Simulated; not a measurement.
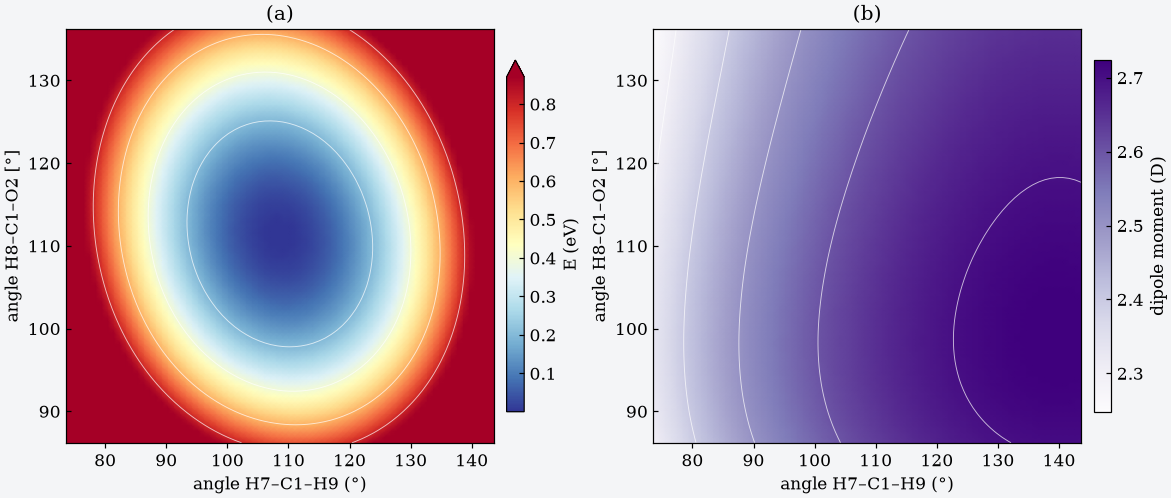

C₂H₄ClNOSi, SMILES CO[SiH](Cl)C#N. 
- Coordinates scanned: (1) angle H7–C1–H9; (2) angle H8–C1–O2.
- Nothing is relaxed (all other coordinates rigid).
- The grid has 9 × 9 points.
- Points are written as (first, second).
- Energies are in eV, from the lowest grid point.
- The calculation used RKS PBE0-D4/def2-SVP.

Panel (a) is the energy; panel (b) is the computed dipole moment, in D.

The picture shows a smooth colour map with a few white contour lines, one colour for all values above the top of the scale. Between grid points the surface is interpolated.

Question: How does the dipole moment vary over the map, and what is it at the lowest grid point?

Answer: Leaving out the highest fifth of the energies, it runs from 2.28 D at (73.6°, 123.7°) to 2.72 D at (134.9°, 98.7°). At the lowest grid point, (108.6°, 111.2°), it is 2.63 D.

Run time: the run behind this (10 atoms in its input) needed 9.2 min of wall time on one thread of Arm Neoverse V1. The host was shared with other jobs. The program was a development build.
